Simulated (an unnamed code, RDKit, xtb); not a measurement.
# C3H7BO2Si: ranking a sample of isomers, part 2 of 2

Which of a sample of isomers of C3H7BO2Si is the most stable in the gas at 298.15 K, and what are its properties? The sample is small against all isomers, and the most stable one of this formula need not be in it.

xtb, the unnamed code and PySCF; isolated molecules. Earlier steps stand in the parts before.

## Step 10: c030b at MP2/def2-TZVPP

File input.yaml:

```yaml
crystal:
  periodic: [false, false, false]
  atoms:
    - {symbol: C, position_ang: [-1.723009, 0.676174, -1.170771]}
    - {symbol: C, position_ang: [-0.643000, 0.915006, -1.921500]}
    - {symbol: C, position_ang: [-0.066620, -0.127027, -2.860490]}
    - {symbol: B, position_ang: [1.880715, 1.297061, -2.826203]}
    - {symbol: O, position_ang: [1.307395, 0.097087, -3.139251]}
    - {symbol: O, position_ang: [3.180408, 1.521163, -3.120588]}
    - {symbol: Si, position_ang: [0.472113, 2.446406, -1.945168]}
    - {symbol: H, position_ang: [-2.140338, 1.435326, -0.502752]}
    - {symbol: H, position_ang: [-2.242707, -0.291019, -1.188883]}
    - {symbol: H, position_ang: [-0.167584, -1.142544, -2.443270]}
    - {symbol: H, position_ang: [-0.614322, -0.113813, -3.820385]}
    - {symbol: H, position_ang: [3.580688, 0.752668, -3.548631]}
    - {symbol: H, position_ang: [-0.085951, 3.540204, -2.803570]}
    - {symbol: H, position_ang: [0.714419, 2.997022, -0.577725]}
basis:
  gaussian:
    orbitals: def2-TZVPP
correlation:
  method: mp2
  frozen_orbitals: {H: 0, O: 1, Si: 5, B: 1, C: 1}
```

On the command line:

```
$ dft run input.yaml --threads 4 --pin off --max-ram 7830MiB --events-out events.jsonl --progress --plain --runs-dir runs
```

The program printed:

```text
Warning: RAYON_NUM_THREADS=4 ignored (pool sized by the plan → 4); use --threads N
Functional definition: HF
  name "HF"
  exchange = exact_x
  correlation = 0
1972 factors; integrals over basis functions are off by at most 1.3e-3 eV
mean field evaluation 1: about -15809.7268 eV, gradient 4.8e1 eV
mean field evaluation 2: about -15810.1080 eV, gradient 4.9e1 eV
mean field evaluation 4: about -15815.6233 eV, gradient 5.0e0 eV
mean field evaluation 8: about -15815.7213 eV, gradient 3.1e-1 eV
mean field -15815.72177903 eV, -581.2170550980 hartree, gradient 4.5e-6 eV, S^2 0.000000; 0 other end points of the search recorded, 0 dependent functions left out; unrestricted orbitals would lower it
mean field evaluation 16: about -15815.6347 eV, gradient 1.8e0 eV
11 core orbitals not correlated: weight in the atoms' cores, before any rotation towards them, 1.000 or more for the frozen orbitals, at most 0.000 for the correlated occupied ones
reference -15815.72177903 eV, -581.2170550980 hartree; 19, 19 occupied and 296, 296 virtual orbitals, 1972 factors
second order -31.76242412 eV of doubles, -0.00000000 eV of singles
Total energy: -15847.48420315 eV, -582.3843026551 hartree
```

It took 6.6 s on 4 threads of Arm Neoverse V2, shared host; peak memory 1.1 GiB.

## Step 11: c180d at CCSD(T)/def2-SVP

File input.yaml:

```yaml
crystal:
  periodic: [false, false, false]
  atoms:
    - {symbol: C, position_ang: [-1.509911, 1.709419, -1.978838]}
    - {symbol: C, position_ang: [-0.683936, 1.177390, -1.261007]}
    - {symbol: C, position_ang: [-0.127887, -4.008749, -0.516498]}
    - {symbol: B, position_ang: [-0.405856, -2.007756, 0.818978]}
    - {symbol: O, position_ang: [0.269621, -1.250279, -0.094571]}
    - {symbol: O, position_ang: [-0.590087, -3.327184, 0.624190]}
    - {symbol: Si, position_ang: [0.561987, 0.389975, -0.173482]}
    - {symbol: H, position_ang: [-2.241131, 2.178982, -2.613341]}
    - {symbol: H, position_ang: [0.480425, 0.998737, 1.183294]}
    - {symbol: H, position_ang: [1.913348, 0.574964, -0.761836]}
    - {symbol: H, position_ang: [-0.855867, -1.527687, 1.835677]}
    - {symbol: H, position_ang: [-0.979707, -4.496504, -1.014742]}
    - {symbol: H, position_ang: [0.583490, -4.790800, -0.209048]}
    - {symbol: H, position_ang: [0.367064, -3.331701, -1.228544]}
basis:
  gaussian:
    orbitals: def2-SVP
correlation:
  method: ccsd_t
  frozen_orbitals: {H: 0, O: 1, Si: 5, B: 1, C: 1}
```

On the command line:

```
$ dft run input.yaml --threads 4 --pin off --max-ram 7830MiB --events-out events.jsonl --progress --plain --runs-dir runs
```

The program printed, shortened:

```text
Warning: RAYON_NUM_THREADS=4 ignored (pool sized by the plan → 4); use --threads N
Functional definition: HF
  name "HF"
[...]
1362 factors; integrals over basis functions are off by at most 1.1e-3 eV
[...]
mean field -15804.17153811 eV, -580.7925915733 hartree, gradient 1.6e-6 eV, S^2 0.000000; 0 other end points of the search recorded, 0 dependent functions left out
11 core orbitals not correlated: weight in the atoms' cores, before any rotation towards them, 1.000 or more for the frozen orbitals, at most 0.000 for the correlated occupied ones
reference -15804.17153811 eV, -580.7925915733 hartree; 19, 19 occupied and 107, 107 virtual orbitals, 1362 factors
second order -25.27991640 eV of doubles, -0.00000000 eV of singles
cycle   1  -25.87425208 eV  change   -5.9e-1 eV  update   1.3e-1
[...]
cycle   9  -26.83068307 eV  change   -2.5e-5 eV  update   2.8e-5
perturbative correction -0.84589520 eV, -0.0310860752 hartree
Total energy: -15831.84811638 eV, -581.8096870647 hartree
```

Wall time 17 s (4 threads of Arm Neoverse V2, shared host); peak memory 1 GiB.

For c030b the log finds that unrestricted Hartree-Fock orbitals lie lower, a sign to watch the closed-shell reference there.

## Step 12: Free energies and the winner

Energies in kcal/mol from c180d; G adds the thermal terms to the CCSD(T)/def2-SVP + MP2/def2-TZVPP - MP2/def2-SVP energy. The columns left of the relaxed level are at the tight-binding geometries.

| label | SMILES | spin | GFN2-xTB | HF/STO-3G | r2SCAN-D4/def2-SVP | PBE0-D3(BJ)/def2-SVP | HF/def2-SVP | MP2/def2-SVP | CCSD(T)/def2-SVP + MP2/def2-TZVPP - MP2/def2-SVP | G | share at equilibrium | T1 |
| --- | --- | --- | --- | --- | --- | --- | --- | --- | --- | --- | --- | --- |
| c180d | C#C[SiH2]OBOC | singlet | 0.0 | 0.0 | 0.0 | 0.0 | 0.0 | 0.0 | 0.0 | 0.0 | 100.0 % | 0.014 |
| c666c | C#CBO[SiH2]OC | singlet | -3.7 | 22.7 | 9.6 | 10.3 | 9.5 | 10.3 | 6.8 | 7.3 | < 0.1 % | 0.014 |
| c030b | C=C1COB(O)[SiH2]1 | singlet | 20.7 | -18.4 | -8.2 | -9.9 | 10.2 | 4.5 | 6.2 | 11.6 | < 0.1 % | 0.014 |

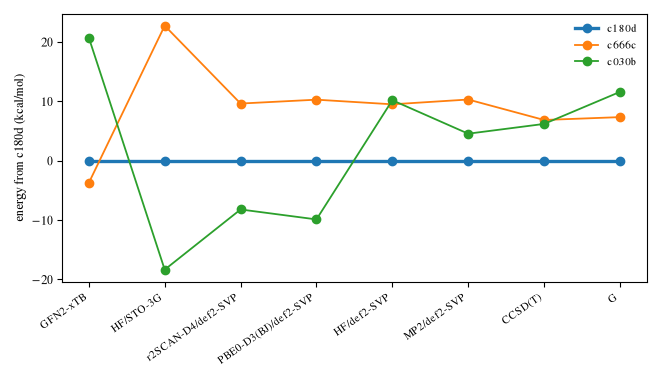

The finalists at each level, measured from c180d.

Lowest found: c180d, `C#C[SiH2]OBOC`, a singlet. Bond lengths: C1–C2 1.217 Å, B4–O5 1.366 Å, C3–O6 1.407 Å, B4–O6 1.346 Å, C2–Si7 1.832 Å, O5–Si7 1.668 Å, C1–H8 1.076 Å, Si7–H9 1.489 Å, Si7–H10 1.485 Å, B4–H11 1.211 Å, C3–H12 1.101 Å, C3–H13 1.101 Å, C3–H14 1.100 Å. Some angles: C1–C2–Si7 179.5°, B4–O5–Si7 131.6°, O5–B4–O6 121.0°, C3–O6–B4 123.2°, C2–Si7–O5 109.4°, C2–C1–H8 179.9°, O5–B4–H11 121.7°, O6–B4–H11 117.3°, O6–C3–H12 109.1°, O6–C3–H13 109.3°.

```xyz
14

C    -1.5099    1.7094   -1.9788
C    -0.6839    1.1774   -1.2610
C    -0.1279   -4.0087   -0.5165
B    -0.4059   -2.0078    0.8190
O     0.2696   -1.2503   -0.0946
O    -0.5901   -3.3272    0.6242
Si    0.5620    0.3900   -0.1735
H    -2.2411    2.1790   -2.6133
H     0.4804    0.9987    1.1833
H     1.9133    0.5750   -0.7618
H    -0.8559   -1.5277    1.8357
H    -0.9797   -4.4965   -1.0147
H     0.5835   -4.7908   -0.2090
H     0.3671   -3.3317   -1.2285
```

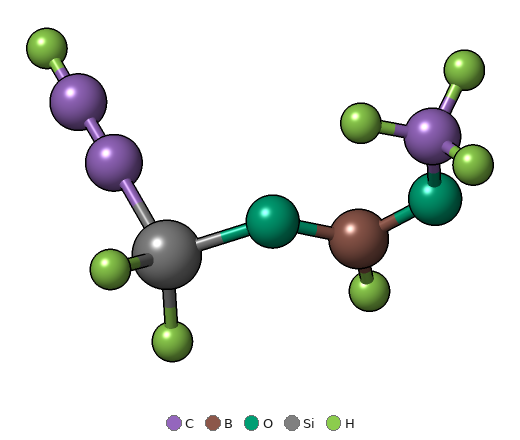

The lowest structure found, seen from a chosen angle (carbon purple, boron brown, oxygen teal, silicon grey, hydrogen green).

## Step 13: What came out

The summary covers parts 1 to 2.

| quantity | value |
| --- | --- |
| lowest structure found | C#C[SiH2]OBOC, singlet |
| next finalist | C#CBO[SiH2]OC, singlet, 7.3 kcal/mol higher in G |
| share at equilibrium, among the finalists | 100.0 % |
| funnel | 25 starts, 22 minima at GFN2-xTB, 10 screening runs, 3 relaxed, 3 ranked |

What this shows: The lowest structure found is `C#C[SiH2]OBOC`. Among the finalists first place is clear (7.3 kcal/mol); structures outside the list aren't covered. HF/def2-SVP and MP2/def2-SVP already put its bonding pattern lowest among the structures in one piece; GFN2-xTB favours the singlet C#CBO[SiH2]OC; HF/STO-3G, r2SCAN-D4/def2-SVP and PBE0-D3(BJ)/def2-SVP favour the singlet C=C1COB(O)[SiH2]1. 5 minima inside the window were never screened. The search is not exhaustive (a finite list of starts, one conformer a finalist), so a lower isomer can't be ruled out. Only 9 drawn patterns were tried, so whole families of isomers are missing, and the result ranks this sample alone. The lowest isomer need not be the one that is made and kept in a bottle, which depends on barriers.
